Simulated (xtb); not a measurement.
## SiHClF: geometry relaxation (part 1 of 2)

- system: SiHClF, multiplicity 2
- method: GFN-FF, ALPB solvent phenol (xtb 6.7.1 later snapshot)

Some settings of this run were made unusual or wrong on purpose. The geometry comes from this level: GFN2-xTB.

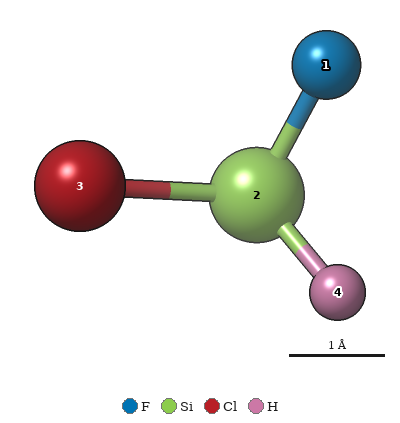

**Figure 1.** The input geometry (ball-and-stick view, seen on its broad side; atoms are numbered from 1 in the order of the input).

**Input (struc.tmol)**
```
$coord
     -1.876403555447     -0.646872149721      2.007834007415  f
     -0.387185985675     -0.421805768278     -0.656566444740  si
      3.274196175310     -1.032999888765      0.142617630626  cl
     -1.010606634189      2.101677806764     -1.493885193300  h
$end
```

**File xcontrol**
```
$chrg 0
$spin 1
$end
```

Command:
```bash
xtb struc.tmol --alpb phenol --gff --opt fine --input xcontrol --parallel 1 > struc.out 2> xtb.err
```

**What the program printed**
```
* xtb version 6.7.1
   ID    Z sym.   atoms
    1    9 f      1
    2   14 si     2
    3   17 cl     3
    4    1 h      4

           -------------------------------------------------
          |                Calculation Setup                |
           -------------------------------------------------

          program call               : xtb struc.tmol --alpb phenol --gff --opt fine --input xcontrol --parallel 1
          coordinate file            : struc.tmol
          omp threads                :                     1

          ==================== Thresholds ====================
          CN  :   150.00000
          rep :   500.00000
          disp:  2500.00000
          HB1 :   250.00000
          HB2 :   450.00000

          Pauling EN used:
          Z : 1  EN :  2.20
          Z : 9  EN :  3.98
          Z :14  EN :  1.90
          Z :17  EN :  3.16
          electric field strengths (au): 0.000

           -------------------------------------------------
          |           Force Field Initialization            |
           -------------------------------------------------

          distances ...
          ----------------------------------------
          generating topology and atomic info file ...
          pair mat ...
          computing topology distances matrix with Floyd-Warshall algo ...
          making topology EEQ charges ...
          #fragments for EEQ constrain: 1
          ----------------------------------------
          generating topology and atomic info file ...
          pair mat ...
          computing topology distances matrix with Floyd-Warshall algo ...
          making topology EEQ charges ...
          #fragments for EEQ constrain: 1
          rings ...
          # BATM   0
          # H in HB   1

  atom   neighbors  erfCN metchar sp-hybrid imet pi  qest     coordinates
    1  f       1    0.98   0.00         0    0    0  -0.284   -1.876404   -0.646872    2.007834
    2  si      3    2.78   0.02         3    0    0   0.315   -0.387186   -0.421806   -0.656566
    3  cl      1    0.98   0.00         0    0    0  -0.073    3.274196   -1.033000    0.142618
    4  h       1    0.96   0.01         0    0    0   0.042   -1.010607    2.101678   -1.493885

          #atoms :   4
          #bonds :   3
          #angl  :   3
          #tors  :   0
          #nmol  :   1
          #optfrag :   1
           -------------------------------------------------
          |                   G F N - F F                   |
          |          A general generic force-field          |
          |                  Version 1.0.3                  |
           -------------------------------------------------
      * Solvation model:               ALPB
        Solvent                        phenol
        Parameter file                 internal GFN-FF/ALPB
        Dielectric constant                1.2400E+01
        Reference state                gsolv [1 M gas/solution]
        Free energy shift                  1.6558E-03 Eh       1.0390E+00 kcal/mol
        Temperature                        2.9815E+02 K
        Density                            1.0700E+00 kg/L
        Solvent mass                       9.4110E+01 g/mol
        Interaction kernel             P16
        Born radius scaling (c1)           1.4027E+00
        Born radii integrator          GBOBC
        Born offset                        0.0000E+00 a0       0.0000E+00 AA
        H-bond correction              true
        Ion screening                  false
        Surface tension                    1.0000E-05 Eh       1.5569E+01 dyn/cm
        Grid points                               230 per atom
          Number of HB bonds (bound hydrogen)     1
          Number of HB bonds (unbound hydrogen)   0
          Number of XB bonds                      0

 E+G (total)                   0 d,  0 h,  0 min,  0.000 sec
 distance/D3 list               ...        0 min,  0.000 sec (  0.696%)
 non bonded repulsion           ...        0 min,  0.000 sec (  2.311%)
 dCN                            ...        0 min,  0.000 sec (  1.313%)
 EEQ energy and q               ...        0 min,  0.000 sec (  8.615%)
 D3                             ...        0 min,  0.000 sec (  4.212%)
 EEQ gradient                   ...        0 min,  0.000 sec ( 18.160%)
 bonds                          ...        0 min,  0.000 sec (  5.367%)
 bend and torsion               ...        0 min,  0.000 sec (  2.751%)
 bonded ATM                     ...        0 min,  0.000 sec (  0.495%)
 HB/XB (incl list setup)        ...        0 min,  0.000 sec ( 27.025%)
 GBSA                           ...        0 min,  0.000 sec ( 37.683%)

         :::::::::::::::::::::::::::::::::::::::::::::::::::::
         ::                     SUMMARY                     ::
         :::::::::::::::::::::::::::::::::::::::::::::::::::::
         :: total energy              -0.248671790453 Eh    ::
         :: total w/o Gsolv           -0.244618618477 Eh    ::
         :: w/o Gsasa/hb/shift        -0.250220441565 Eh    ::
         :: gradient norm              0.074901887982 Eh/a0 ::
         ::.................................................::
         :: bond energy               -0.260768944644 Eh    ::
         :: angle energy               0.027028411157 Eh    ::
         :: torsion energy             0.000000000000 Eh    ::
         :: repulsion energy           0.020682056383 Eh    ::
         :: electrostat energy        -0.030214280256 Eh    ::
         :: dispersion energy         -0.001345861117 Eh    ::
         :: HB energy                  0.000000000000 Eh    ::
         :: XB energy                  0.000000000000 Eh    ::
         :: bonded atm energy          0.000000000000 Eh    ::
         :: external energy            0.000000000000 Eh    ::
         :: -> Gsolv                  -0.004053171976 Eh    ::
         ::    -> Gborn               -0.005601823089 Eh    ::
         ::    -> Gsasa               -0.000066051550 Eh    ::
         ::    -> Ghb                 -0.000041122297 Eh    ::
         ::    -> Gshift               0.001655824960 Eh    ::
         :: add. restraining           0.000000000000 Eh    ::
         :: total charge              -0.000000000000 e     ::
         :::::::::::::::::::::::::::::::::::::::::::::::::::::

      -----------------------------------------------------------
     |                   =====================                   |
     |                        A N C O P T                        |
     |                   =====================                   |
     |               Approximate Normal Coordinate               |
     |                Rational Function Optimizer                |
      -----------------------------------------------------------

          ...................................................
          :                      SETUP                      :
          :.................................................:
          :   optimization level            normal          :
          :   max. optcycles                   200          :
          :   ANC micro-cycles                  20          :
          :   degrees of freedom                 6          :
          :.................................................:
          :   RF solver                   davidson          :
          :   write xtbopt.log                true          :
          :   linear?                        false          :
          :   energy convergence         0.5000000E-05 Eh   :
          :   grad. convergence          0.1000000E-02 Eh/α :
          :   maximum RF displ.          1.0000000          :
          :   Hlow (freq-cutoff)         0.1000000E-01      :
          :   Hmax (freq-cutoff)         5.0000000          :
          :   S6 in model hess.         20.0000000          :
          ...................................................

generating ANC from exact Hessian ...
Using GFN-FF Lindh-Hessian
 Shifting diagonal of input Hessian by    0.0000000000000000
 Lowest  eigenvalues of input Hessian
    0.000000    0.000000    0.000000    0.000000    0.000000    0.000000
    0.032019    0.069522    0.133095    0.355529    0.691620    1.717582
 Highest eigenvalues
    0.032019    0.069522    0.133095    0.355529    0.691620    1.717582

........................................................................
.............................. CYCLE    1 ..............................
........................................................................
     iter. time                 ...        0 min,  0.000 sec
 * total energy  :    -0.2486718 Eh     change        0.0000000E+00 Eh
   gradient norm :     0.0749019 Eh/α   predicted     0.0000000E+00 (   0.00%)
   displ. norm   :     0.5500376 α      lambda       -0.2914760E-01
   maximum displ.:     0.4777190 α      in ANC's #1, #2, #4, ...

........................................................................
.............................. CYCLE    2 ..............................
........................................................................
     iter. time                 ...        0 min,  0.000 sec
 * total energy  :    -0.2676268 Eh     change       -0.1895503E-01 Eh
   gradient norm :     0.0358540 Eh/α   predicted    -0.1898297E-01 (   0.15%)
   displ. norm   :     0.2799926 α      lambda       -0.5174110E-02
   maximum displ.:     0.2250480 α      in ANC's #1, #2, #3, ...

........................................................................
.............................. CYCLE    3 ..............................
........................................................................
     iter. time                 ...        0 min,  0.000 sec
 * total energy  :    -0.2709238 Eh     change       -0.3297026E-02 Eh
   gradient norm :     0.0440724 Eh/α   predicted    -0.2789871E-02 ( -15.38%)
   displ. norm   :     0.1997004 α      lambda       -0.4452487E-02
   maximum displ.:     0.1116344 α      in ANC's #3, #1, #4, ...

........................................................................
.............................. CYCLE    4 ..............................
........................................................................
     iter. time                 ...        0 min,  0.000 sec
 * total energy  :    -0.2741118 Eh     change       -0.3187910E-02 Eh
   gradient norm :     0.0246204 Eh/α   predicted    -0.2315029E-02 ( -27.38%)
   displ. norm   :     0.1337253 α      lambda       -0.1778868E-02
   maximum displ.:     0.0854473 α      in ANC's #3, #4, #1, ...
```

The xtb run behind this (4 atoms in its input) needed 0.01 s of wall time on one thread of Arm Neoverse V1. The host was shared with other jobs.
